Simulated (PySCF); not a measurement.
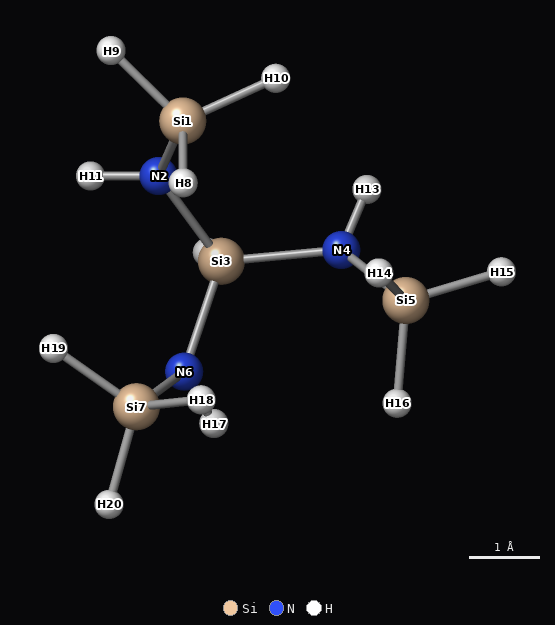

The structure as given in the input (ball-and-stick view, seen at an oblique angle; atoms are numbered from 1 in the order of the input). Bond lengths as drawn: H–N 0.99 to 1.01 Å, H–Si 1.45 to 1.48 Å and N–Si 1.69 to 1.75 Å.

Geometry relaxation of Si$_{4}$N$_{3}$H$_{13}$ (part 1 of 2)

Si$_{4}$N$_{3}$H$_{13}$, computed with PBE0-D3(BJ)/def2-SVP geometry optimisation, gas phase (PySCF 2.14.0).

## The program's output
```
step   0  E = -1329.01381034  max force = 0.022008
step   1  E = -1329.02177652  max force = 0.008392
step   2  E = -1329.02282733  max force = 0.001825
step   3  E = -1329.02310302  max force = 0.001418
step   4  E = -1329.02368221  max force = 0.003892
step   5  E = -1329.02385036  max force = 0.005649
step   6  E = -1329.02433884  max force = 0.003014
step   7  E = -1329.02467468  max force = 0.001580
step   8  E = -1329.02528112  max force = 0.003513
step   9  E = -1329.02552468  max force = 0.002899
step  10  E = -1329.02575658  max force = 0.001208
step  11  E = -1329.02578248  max force = 0.000421
step  12  E = -1329.02578541  max force = 0.000228
optimisation converged
```

## Trajectory as extended XYZ (Å, eV, eV/Å), 13 frames, from step=0 to step=12
```
20
Properties=species:S:1:pos:R:3:forces:R:3 step=0 energy=-36164.30782
Si   -1.5481   -0.4678   -1.8629   -0.4824   0.7937  -0.1650
N    -0.2773   -1.3755   -1.2064    0.7441  -0.3789   0.6268
Si    1.0604   -0.8363   -0.2750    0.9968   0.2141   0.1882
N     1.5478    0.7856   -0.7083   -0.8667  -0.8817   0.7978
Si    0.9880    2.2670   -0.0166    0.1092  -0.2435   0.3795
N     0.7135   -0.9182    1.4214    0.4518   0.2308  -0.5289
Si   -0.7998   -0.7641    2.2155   -0.3061  -0.0120  -0.0861
H    -2.4124    0.1865   -0.8563   -0.2497   0.1655   0.2444
H    -2.3491   -1.3928   -2.6410   -0.5679  -0.4539  -0.5189
H    -0.9855    0.5900   -2.7116    0.1042   0.3881  -0.3386
H    -0.4867   -2.3498   -1.0625   -0.0879  -0.5387  -0.0052
H     2.2254   -1.7136   -0.5388    0.1064  -0.1931  -0.0773
H     1.8243    0.8665   -1.6593    0.4626   0.1187  -1.1317
H    -0.4629    2.5340   -0.1667   -0.2717   0.0635  -0.0295
H     1.7625    3.2957   -0.6990    0.2356   0.6837  -0.2674
H     1.3228    2.2522    1.4271   -0.0551   0.0951   0.2457
H     1.5177   -0.7221    2.0043    0.2226  -0.0082   0.1632
H    -1.4136    0.5810    2.0906   -0.1774   0.2204  -0.0194
H    -1.7152   -1.7710    1.6473   -0.3619  -0.1739  -0.0911
H    -0.5578   -1.0426    3.6312   -0.0066  -0.0897   0.6133
20
Properties=species:S:1:pos:R:3:forces:R:3 step=1 energy=-36164.52459
Si   -1.5599   -0.4916   -1.8722   -0.2316   0.2372  -0.0651
N    -0.3127   -1.4422   -1.1290    0.2300  -0.4044   0.0048
Si    1.1310   -0.8913   -0.3427   -0.4315   0.3445   0.0808
N     1.4249    0.7240   -0.9023    0.2805  -0.0591  -0.1330
Si    0.9521    2.2102   -0.1244   -0.1840   0.1212   0.0535
N     0.7921   -0.7905    1.3565    0.2876  -0.1610   0.0064
Si   -0.7636   -0.7219    2.1355   -0.2079   0.0741   0.0624
H    -2.4249    0.2055   -0.8635    0.0167   0.0093  -0.0574
H    -2.4320   -1.4044   -2.6718    0.0115  -0.0432   0.0179
H    -1.0016    0.5522   -2.7862    0.0320  -0.0526   0.0333
H    -0.5252   -2.4327   -1.0279   -0.0363   0.0356  -0.0329
H     2.2760   -1.8004   -0.6212    0.0322   0.0051   0.0048
H     1.7671    0.8235   -1.8564   -0.0103   0.0238   0.0605
H    -0.5258    2.4583   -0.2300    0.0698   0.0095   0.0435
H     1.6492    3.3447   -0.8062    0.0225  -0.0536  -0.0153
H     1.3049    2.2238    1.3288    0.0406  -0.0396  -0.0678
H     1.5934   -0.6391    1.9655   -0.0588   0.0004   0.0319
H    -1.4261    0.6163    1.9832    0.0116  -0.0551   0.0125
H    -1.7115   -1.7445    1.5933    0.0945  -0.0024   0.0022
H    -0.5635   -0.9745    3.5972    0.0310   0.0104  -0.0432
20
Properties=species:S:1:pos:R:3:forces:R:3 step=2 energy=-36164.55318
Si   -1.5788   -0.5100   -1.9201   -0.0922   0.0414  -0.0617
N    -0.3459   -1.4494   -1.1249    0.0938   0.0014   0.0856
Si    1.0753   -0.8493   -0.3272   -0.0258   0.0137   0.0096
N     1.4045    0.7546   -0.9056   -0.0298  -0.0703   0.0011
Si    1.0018    2.2647   -0.1303   -0.0341   0.0408   0.0105
N     0.7740   -0.7756    1.3815    0.0338   0.0111  -0.0937
Si   -0.7760   -0.7742    2.1799   -0.0532   0.0072   0.0381
H    -2.4634    0.2329   -0.9665    0.0140   0.0140  -0.0062
H    -2.4324   -1.4527   -2.7056   -0.0009  -0.0095   0.0196
H    -0.9795    0.4892   -2.8535    0.0178  -0.0039   0.0014
H    -0.5555   -2.4383   -1.0099    0.0095   0.0275  -0.0051
H     2.2290   -1.7496   -0.6045    0.0390  -0.0114  -0.0080
H     1.7365    0.8385   -1.8635    0.0059  -0.0157   0.0163
H    -0.4628    2.5770   -0.1731    0.0046  -0.0075   0.0213
H     1.7254    3.3537   -0.8544    0.0010  -0.0123  -0.0107
H     1.4228    2.2664    1.3012    0.0192  -0.0136   0.0103
H     1.5759   -0.6055    1.9837   -0.0162  -0.0019  -0.0135
H    -1.5096    0.5245    2.0436   -0.0054  -0.0063  -0.0094
H    -1.6617   -1.8484    1.6415    0.0113  -0.0180  -0.0046
H    -0.5360   -1.0228    3.6340    0.0078   0.0131  -0.0010
20
Properties=species:S:1:pos:R:3:forces:R:3 step=3 energy=-36164.56069
Si   -1.5774   -0.5076   -1.9397    0.0145  -0.0117  -0.0247
N    -0.3560   -1.4443   -1.1160   -0.0111   0.0451   0.0477
Si    1.0681   -0.8417   -0.3298    0.0530  -0.0662  -0.0323
N     1.3938    0.7569   -0.9159   -0.0729   0.0073   0.0070
Si    1.0096    2.2553   -0.1069    0.0369   0.0050   0.0030
N     0.7719   -0.7551    1.3767   -0.0284   0.0355  -0.0218
Si   -0.7796   -0.7785    2.1760    0.0038  -0.0231  -0.0021
H    -2.4437    0.2893   -1.0144    0.0114   0.0082   0.0048
H    -2.4491   -1.4644   -2.6872   -0.0024   0.0008   0.0153
H    -0.9540    0.4434   -2.9068   -0.0021   0.0033  -0.0154
H    -0.5756   -2.4277   -0.9813   -0.0013  -0.0096  -0.0104
H     2.2259   -1.7414   -0.6059   -0.0033   0.0007   0.0001
H     1.7078    0.8447   -1.8788    0.0163   0.0019   0.0064
H    -0.4551    2.5642   -0.0842   -0.0070  -0.0112   0.0106
H     1.7059    3.3522   -0.8450   -0.0095   0.0062  -0.0063
H     1.4900    2.2316    1.3059    0.0107   0.0185   0.0089
H     1.5703   -0.5621    1.9757    0.0044  -0.0062   0.0063
H    -1.5553    0.4909    2.0081   -0.0041  -0.0017  -0.0129
H    -1.6242   -1.8963    1.6610   -0.0108  -0.0144   0.0105
H    -0.5295   -0.9839    3.6347    0.0018   0.0115   0.0054
20
Properties=species:S:1:pos:R:3:forces:R:3 step=4 energy=-36164.57645
Si   -1.5595   -0.4930   -1.9853    0.1863  -0.1017   0.0737
N    -0.3876   -1.4341   -1.0838   -0.2001   0.1019  -0.0391
Si    1.0442   -0.8247   -0.3267    0.1403  -0.0954  -0.0114
N     1.3436    0.7714   -0.9230   -0.1261   0.1198  -0.0418
Si    1.0532    2.2681   -0.0665    0.1081  -0.1292  -0.0129
N     0.7521   -0.7145    1.3749   -0.1112   0.0861   0.1384
Si   -0.8020   -0.8411    2.1685    0.1296  -0.0426  -0.0906
H    -2.3507    0.4542   -1.1407    0.0060   0.0069   0.0173
H    -2.5020   -1.4631   -2.6194   -0.0098   0.0153  -0.0094
H    -0.8758    0.3089   -3.0434   -0.0426   0.0002  -0.0464
H    -0.6409   -2.4005   -0.9012   -0.0066  -0.0529  -0.0397
H     2.2136   -1.7152   -0.6047   -0.0653   0.0251   0.0059
H     1.6013    0.8612   -1.9012    0.0630   0.0418  -0.0328
H    -0.3937    2.5739    0.1532   -0.0223  -0.0152  -0.0017
H     1.6525    3.3606   -0.8902   -0.0202   0.0236   0.0047
H     1.7194    2.2377    1.2703   -0.0005   0.0535   0.0108
H     1.5321   -0.4514    1.9701    0.0301  -0.0337   0.0414
H    -1.7084    0.3187    1.9034   -0.0090   0.0010  -0.0214
H    -1.5075   -2.0838    1.7346   -0.0397  -0.0074   0.0404
H    -0.5401   -0.9076    3.6372   -0.0102   0.0027   0.0146
20
Properties=species:S:1:pos:R:3:forces:R:3 step=5 energy=-36164.58102
Si   -1.5204   -0.4742   -2.0530    0.2225  -0.1569   0.1886
N    -0.4417   -1.4124   -1.0314   -0.2905   0.1296  -0.0785
Si    1.0097   -0.7949   -0.3249    0.2206  -0.1215  -0.0495
N     1.2708    0.7940   -0.9550   -0.1760   0.1181  -0.0016
Si    1.1081    2.2452    0.0089    0.1061  -0.1034  -0.1033
N     0.7319   -0.6342    1.3742   -0.1502   0.1126   0.1504
Si   -0.8177   -0.9091    2.1440    0.1782   0.0198  -0.0741
H    -2.1591    0.6816   -1.3545   -0.0001   0.0063   0.0252
H    -2.5896   -1.4115   -2.5078   -0.0152   0.0165  -0.0417
H    -0.7823    0.0665   -3.2351   -0.0525  -0.0077  -0.0517
H    -0.7506   -2.3466   -0.7817    0.0111  -0.0759  -0.0889
H     2.1835   -1.6800   -0.6055   -0.0852   0.0175   0.0152
H     1.4480    0.9068   -1.9483    0.1106   0.0619   0.0008
H    -0.2740    2.4891    0.5194   -0.0309  -0.0096  -0.0105
H     1.5102    3.3809   -0.8732   -0.0151   0.0448   0.0218
H     2.0256    2.1974    1.1900   -0.0073   0.0580   0.0035
H     1.4769   -0.2772    1.9649    0.0384  -0.0981   0.0563
H    -1.8809    0.0502    1.7172   -0.0059   0.0013  -0.0232
H    -1.3064   -2.2945    1.8655   -0.0412  -0.0001   0.0396
H    -0.5982   -0.7515    3.6125   -0.0176  -0.0129   0.0216
20
Properties=species:S:1:pos:R:3:forces:R:3 step=6 energy=-36164.59431
Si   -1.5300   -0.4753   -2.0133    0.1227  -0.0538   0.0762
N    -0.4131   -1.4260   -1.0562   -0.1550   0.0588   0.0097
Si    1.0344   -0.8171   -0.3267    0.0873  -0.0361  -0.0102
N     1.3085    0.7785   -0.9426   -0.1158   0.0410  -0.0348
Si    1.0730    2.2479   -0.0260    0.0553  -0.0545  -0.0089
N     0.7488   -0.6777    1.3763   -0.0618   0.0951   0.0594
Si   -0.8085   -0.8726    2.1477    0.0668  -0.0103  -0.0485
H    -2.2251    0.5937   -1.2324    0.0085   0.0048   0.0063
H    -2.5567   -1.4207   -2.5452   -0.0073   0.0066  -0.0131
H    -0.8265    0.1853   -3.1547   -0.0353  -0.0120  -0.0351
H    -0.6978   -2.3787   -0.8485    0.0188  -0.0392  -0.0630
H     2.2003   -1.7076   -0.6074   -0.0390   0.0093   0.0057
H     1.5335    0.8868   -1.9274    0.0766   0.0272   0.0114
H    -0.3517    2.5002    0.3504   -0.0079  -0.0112   0.0010
H     1.5484    3.3739   -0.8850   -0.0124   0.0143   0.0034
H     1.8773    2.2276    1.2349    0.0018   0.0397  -0.0081
H     1.5124   -0.3762    1.9749    0.0214  -0.0696   0.0268
H    -1.7954    0.1877    1.7762   -0.0026  -0.0078  -0.0177
H    -1.4127   -2.1975    1.8092   -0.0178  -0.0020   0.0343
H    -0.5755   -0.8064    3.6218   -0.0043  -0.0002   0.0053
20
Properties=species:S:1:pos:R:3:forces:R:3 step=7 energy=-36164.60345
Si   -1.5176   -0.4649   -2.0104    0.0306   0.0046   0.0167
N    -0.4167   -1.4263   -1.0517   -0.0590   0.0181   0.0632
Si    1.0368   -0.8225   -0.3250   -0.0097   0.0255   0.0212
N     1.3024    0.7765   -0.9414   -0.0766  -0.0122  -0.0477
Si    1.0695    2.2455   -0.0253    0.0046  -0.0060   0.0237
N     0.7499   -0.6804    1.3795   -0.0076   0.0813  -0.0073
Si   -0.8091   -0.8792    2.1427   -0.0013  -0.0065  -0.0152
H    -2.1763    0.6306   -1.2344    0.0118   0.0023  -0.0019
H    -2.5739   -1.3912   -2.5186   -0.0040  -0.0008   0.0017
H    -0.8250    0.1621   -3.1780   -0.0156  -0.0116  -0.0178
H    -0.7043   -2.3813   -0.8581    0.0330  -0.0255  -0.0587
H     2.1980   -1.7150   -0.6077   -0.0057   0.0016  -0.0013
H     1.5402    0.8908   -1.9227    0.0726   0.0038   0.0152
H    -0.3522    2.4739    0.3783    0.0047  -0.0104   0.0045
H     1.5051    3.3775   -0.8982   -0.0072  -0.0035  -0.0061
H     1.8999    2.2564    1.2189    0.0059   0.0144  -0.0096
H     1.5135   -0.3923    1.9848    0.0202  -0.0688   0.0138
H    -1.8042    0.1608    1.7374    0.0023  -0.0090  -0.0115
H    -1.4034   -2.2176    1.8390   -0.0017  -0.0035   0.0188
H    -0.5888   -0.7777    3.6172    0.0028   0.0064  -0.0017
```

Timing: the PBE0-D3(BJ)/def2-SVP geometry optimisation behind this (20 atoms in its input) needed 5.7 min of wall time on one thread of Arm Neoverse V2, with a peak memory of 0.89 GiB. The host was shared, so the time is rough.
